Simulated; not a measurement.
Abstraction of Cl: C3H7Cl + C2H2F → C3H7 + C2H2ClF

Species: C3H7Cl (2-chloropropane) `CC(C)Cl`, singlet; C2H2F `C=[C]F`, doublet; C3H7 (methylethyl) `C[CH]C`, doublet; C2H2ClF (fluorochloroethylene) `C=C(F)Cl`, singlet. A radical takes Cl: the energy is the difference in strength between two C–Cl bonds in different surroundings.

Shapes, held fixed at every level: PBE0-D4/def2-TZVP. Programs: an electronic-structure code. The zero-point and thermal change to 298 K, harmonic and unscaled (PBE0-D4/def2-TZVP), is -4.9 kJ/mol.

```json
{"level": "HF/def2-SVP", "kind": "Hartree–Fock", "ΔH(298 K) (kJ/mol)": "-31.6"}
{"level": "PBE-D4/def2-TZVPP", "kind": "GGA", "ΔH(298 K) (kJ/mol)": "-52.0"}
{"level": "B3LYP-D4/def2-TZVPP", "kind": "global hybrid", "ΔH(298 K) (kJ/mol)": "-49.8"}
{"level": "BHLYP-D4/def2-TZVPP", "kind": "global hybrid", "ΔH(298 K) (kJ/mol)": "-48.3"}
{"level": "PBE0-D4/def2-TZVPP", "kind": "global hybrid", "ΔH(298 K) (kJ/mol)": "-51.1"}
{"level": "r2SCAN0-D4/def2-TZVPP", "kind": "global hybrid", "ΔH(298 K) (kJ/mol)": "-50.5"}
{"level": "wB97X-V/def2-TZVPP", "kind": "range-separated hybrid", "ΔH(298 K) (kJ/mol)": "-46.3"}
{"level": "B2PLYP/def2-TZVPP", "kind": "double hybrid", "ΔH(298 K) (kJ/mol)": "-48.4"}
```

B2PLYP/def2-TZVPP gives ΔH(298 K) = -48.4 kJ/mol; the levels span -52.0 to -31.6. The median of the levels is -49.1. No measured value is set beside it here. Spin contamination: C2H2F (⟨S²⟩ up to 0.93). Open shells run unrestricted unless RO is named.

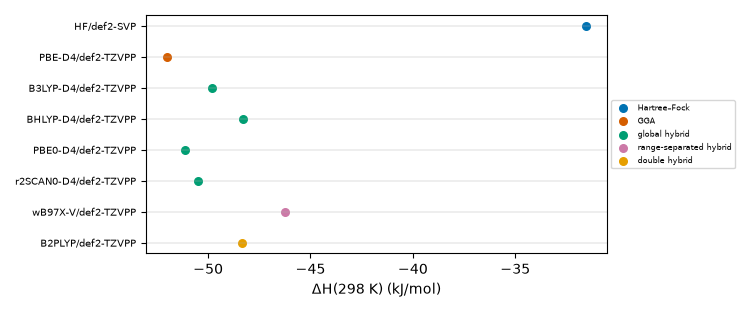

The values of the table, level by level.

Time and hardware: 36 timed runs behind this (inputs of 5 to 11 atoms) needed 1.3 s to 3.4 min of wall time each (median 4.2 s), on 2 threads of Arm Neoverse V1 (where recorded). Among them: PBE-D4/def2-TZVPP single point (4 runs), 1.5 to 3.8 s each; PBE0-D4/def2-TZVP vibrational analysis (4 runs), 32 s to 3.4 min each. This isn't a like-for-like benchmark. Some hosts were shared, so the times are rough. The program was a development build.
